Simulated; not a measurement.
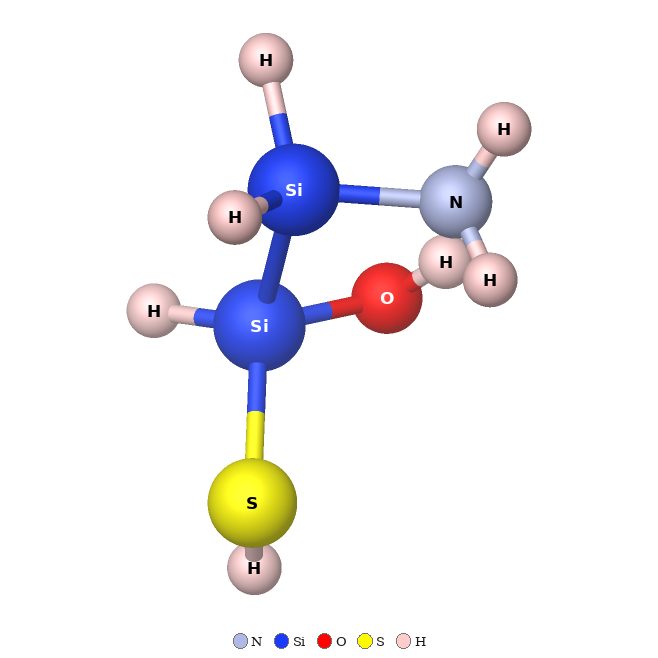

Computed geometry: PBE-D4/def2-SVP optimisation. No frequency run is at hand to confirm it as a minimum. Level of theory: RKS PBE-D4/def2-SVP.

**Give the dipole moment at this level.**

2.16 D.

**Estimate the dispersion correction.**

−31.4 kJ/mol.

Time and hardware: the run behind this (12 atoms in its input) took 29 s (wall time) on 4 threads of Arm Neoverse V2. The host was shared, and the program was a development build.
